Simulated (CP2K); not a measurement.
**PM6 run of B2H3OF (SMILES OBBF)**

What is the vertical singlet–triplet gap of B2H3OF at PM6? 

The results are computed with CP2K 2026.2.

3 further runs of the same task are left out: 3 set aside as unsound or not needed.

**1. The molecule**

B2H3OF has 7 atoms, charge 0, and is taken as a singlet. SMILES: `OBBF`. The shape is that of a GFN2-xTB optimisation. This is one conformer, not always the lowest.

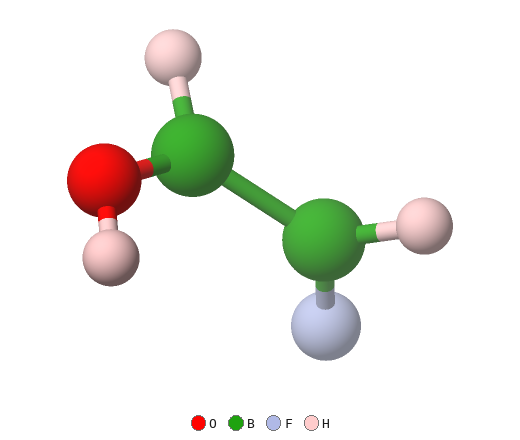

Viewed from a chosen angle; oxygen red, boron green, fluorine light blue, hydrogen pink.

**2. The energy at PM6**

Input file molecule.xyz:

```xyz
7

O     -1.190750     1.162040    -0.203440
B      0.009270     0.691680     0.148440
B      0.578180    -0.895590     0.068130
F      1.260190    -1.358620    -0.967500
H     -1.825000     0.556820    -0.590640
H      0.699890     1.537380     0.606960
H      0.468210    -1.693720     0.938050
```

Input file calc.inp:

```
&global
   project calc
   run_type ENERGY
   print_level MEDIUM
&end global

&force_eval
   method Quickstep
   &dft
      charge 0
      multiplicity 1
      &qs
         method PM6
         eps_default 1.0E-10
         &se
            &coulomb
               cutoff [angstrom] 50
               rc_range [angstrom] 0
            &end coulomb
            &exchange
               cutoff [angstrom] 50
               rc_range [angstrom] 0
            &end exchange
         &end se
      &end qs
      &poisson
         periodic NONE
         poisson_solver ANALYTIC
      &end poisson
      &scf
         scf_guess ATOMIC
         eps_scf 1.0E-07
         max_scf 100
         &diagonalization
            algorithm STANDARD
         &end diagonalization
         &mixing
            method DIRECT_P_MIXING
            alpha 0.4
         &end mixing
      &end scf
      &print
         &moments
            periodic F
            reference COM
            max_moment 1
         &end moments
         &mo ON
            energies T
            occupation_numbers T
            ndigits 6
            &each
               qs_scf 0
            &end each
            add_last NUMERIC
         &end mo
         &hirshfeld OFF
         &end hirshfeld
      &end print
   &end dft
   # structure
   &subsys
      &cell
         abc [angstrom] 19.1 19.2 17.9
         periodic NONE
      &end cell
      &topology
         coord_file_name molecule.xyz
         coord_file_format XYZ
         &center_coordinates
         &end center_coordinates
      &end topology
   &end subsys
&end force_eval
```

On the command line:

```
OMP_NUM_THREADS=1 cp2k.psmp -i calc.inp -o calc.out
```

Standard output:

```text
CP2K| version string:                                       CP2K version 2026.2
[...]
 GLOBAL| Method name                                                        CP2K
[...]
 GLOBAL| Run type                                                         ENERGY
[...]
                             - Atoms:                                          7
[...]
                             - Spherical basis functions:                     19
[...]
 Number of electrons:                                                         22
[...]
     1 P_Mix/Diag. 0.40E+00    0.0     0.61958683       -29.2436224624 -2.92E+01
[...]
    20 DIIS/Diag.  0.70E-07    0.0     0.00000010       -33.6470924338 -7.11E-14
  *** SCF run converged in    20 steps ***
  Core-core repulsion energy [eV]:                           1044.78000559952170
  Core Hamiltonian energy [eV]:                             -1512.54998108242785
  Two-electron integral energy [eV]:                         -895.62794477851094
  Electronic energy [eV]:                                   -1960.36395347168332
  Total energy [eV]:                                         -915.58394787216162
  Atomic reference energy [eV]:                               910.04800044227852
  Heat of formation [kcal/mol]:                              -127.66199061633347
[...]
 SE_DIPOLE| Moment [Debye]          1.37682273       0.59103943      -0.39768805
 SE_DIPOLE| Derivative [a.u.]       0.00000000       0.00000000       0.00000000
 ENERGY| Total FORCE_EVAL ( QS ) energy [hartree]            -33.647092433763206
[...]
```

Run time: 0.22 s. Hardware: 1 thread of Arm Neoverse V2, shared host.

**3. The triplet at the same level**

molecule.xyz is that of step 2.

Input file job.inp:

```
&GLOBAL
 PROJECT_NAME job
 RUN_TYPE ENERGY
 PRINT_LEVEL MEDIUM
&END GLOBAL

&FORCE_EVAL
 METHOD QS
 &DFT
  MULTIPLICITY 3
  UKS T
  # Quickstep
  &QS
   METHOD PM6
   EPS_DEFAULT 1.0E-10
   &SE
    &COULOMB
     CUTOFF [angstrom] 50
     RC_RANGE [angstrom] 0
    &END COULOMB
    &EXCHANGE
     CUTOFF [angstrom] 50
     RC_RANGE [angstrom] 0
    &END EXCHANGE
   &END SE
  &END QS
  # isolated system
  &POISSON
   PERIODIC NONE
   POISSON_SOLVER ANALYTIC
  &END POISSON
  # SCF settings
  &SCF
   SCF_GUESS ATOMIC
   EPS_SCF 1.0E-07
   MAX_SCF 50
   &OT
    MINIMIZER DIIS
    PRECONDITIONER FULL_SINGLE_INVERSE
   &END OT
   &OUTER_SCF
    EPS_SCF 1.0E-07
    MAX_SCF 8
   &END OUTER_SCF
  &END SCF
  &PRINT
   &MOMENTS
    PERIODIC F
    REFERENCE COM
    MAX_MOMENT 1
   &END MOMENTS
   &MO_CUBES
    NLUMO 5
    NHOMO -1
    WRITE_CUBE F
   &END MO_CUBES
   &HIRSHFELD OFF
   &END HIRSHFELD
  &END PRINT
 &END DFT
 &SUBSYS
  &CELL
   ABC 19.1 19.2 17.9
   PERIODIC NONE
  &END CELL
  &TOPOLOGY
   COORD_FILE_NAME molecule.xyz
   COORD_FILE_FORMAT XYZ
   &CENTER_COORDINATES
   &END CENTER_COORDINATES
  &END TOPOLOGY
 &END SUBSYS
&END FORCE_EVAL
```

On the command line:

```
OMP_NUM_THREADS=1 cp2k.psmp -i job.inp -o job.out
```

Standard output:

```text
CP2K| version string:                                       CP2K version 2026.2
[...]
 GLOBAL| Method name                                                        CP2K
[...]
 GLOBAL| Run type                                                         ENERGY
[...]
                             - Atoms:                                          7
[...]
                             - Spherical basis functions:                     19
[...]
 Number of electrons:                                                         12
[...]
     1 OT DIIS     0.80E-01    0.0     0.23837205       -29.1674463453 -2.92E+01
[...]
    24 OT DIIS     0.80E-01    0.0     0.00000010       -33.5267590877 -1.38E-11
  *** SCF run converged in    24 steps ***
  Core-core repulsion energy [eV]:                           1044.78000559952170
  Core Hamiltonian energy [eV]:                             -1512.31881826368112
  Two-electron integral energy [eV]:                         -889.54139667277559
  Electronic energy [eV]:                                   -1957.08951660006892
  Total energy [eV]:                                         -912.30951100054722
  Atomic reference energy [eV]:                               910.04800044227852
  Heat of formation [kcal/mol]:                               -52.15167653326942
[...]
 SE_DIPOLE| Moment [Debye]          1.48312850       0.31279109      -0.45396549
 SE_DIPOLE| Derivative [a.u.]       0.00000000       0.00000000       0.00000000
 *** WARNING in qs_scf_post_se.F:140 :: Printing of MO cube files not ***
 *** implemented for Semi-Empirical method.                           ***
 ENERGY| Total FORCE_EVAL ( QS ) energy [hartree]            -33.526759087657936
[...]
```

Run time: 2.1 s. Hardware: 1 thread of Arm Neoverse V2, shared host.

**4. Outcome**

At PM6:

```
                                        quantity            value
                           singlet: total energy     -33.64709 Eh
                          singlet: dipole moment           1.55 D
                            singlet: HOMO energy         -9.63 eV
                      singlet: heat of formation  -127.7 kcal/mol
                           triplet: total energy     -33.52676 Eh
                          triplet: dipole moment           1.58 D
                      triplet: heat of formation   -52.2 kcal/mol
vertical energy of the triplet above the singlet         3.274 eV
```

In words: At this shape the triplet lies 3.27 eV (316 kJ/mol) above the singlet.
